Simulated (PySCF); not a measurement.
Input file:

```
{"job": {"xc": "KT2", "basis": "6-31G*", "kind": "nmr", "pop": true}, "charge": 0, "multiplicity": 1}
C     -3.047546    -0.189610     0.694089
O     -1.649812    -0.122105     0.579286
C     -1.223397     0.265352    -0.706243
C      0.305807     0.313901    -0.739028
C      0.873039    -1.077627    -0.427043
O      2.271816    -1.154978    -0.594876
C      2.990355    -0.467717     0.354592
Se     2.771754     1.501199     0.161784
C      0.811782     1.348012     0.256351
H     -3.262159    -0.493773     1.716287
H     -3.468172    -0.924613    -0.003408
H     -3.509764     0.785745     0.497267
H     -1.633091     1.257379    -0.955807
H     -1.590444    -0.452548    -1.457551
H      0.621196     0.598044    -1.748825
H      0.458973    -1.811750    -1.122033
H      0.594800    -1.355212     0.598906
H      2.679146    -0.717819     1.378901
H      4.047308    -0.689916     0.206643
H      0.410855     2.338411     0.034832
H      0.538634     1.066569     1.275405
```

Run with:

```sh
OMP_NUM_THREADS=1 python ens_run.py task.json out
```

Geometry: GFN2-xTB.

Theory: KT2/6-31G*, SCF density, gas phase, non-relativistic (PySCF).

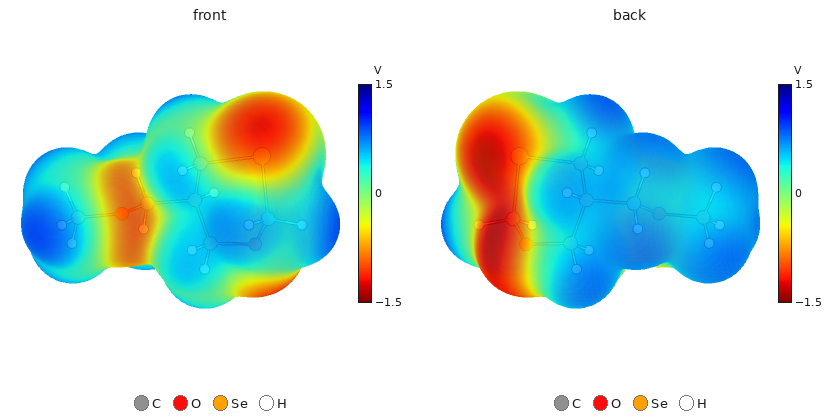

C6H12O2Se. The electrostatic potential painted on the density surface at 0.002 e/bohr³, seen from the front and from behind; the colour scale runs from red (negative) to blue (positive).

Q: Which sites attract a positive test charge, and which a negative one?

A: A positive charge is drawn to the negative regions and a negative charge to the positive ones. The most negative region (about −1.3 V, or −30 kcal/mol for a unit charge) lies over O6 and Se8, the most positive (about +0.9 V, or +21 kcal/mol for a unit charge) over H10, H19 and H20.

Time and hardware: the KT2/6-31G* NMR shielding run behind this (21 atoms in its input) took 59 s of wall time on one thread of Arm Neoverse V1, with a peak memory of 0.94 GiB. The host was shared, so the time is rough.
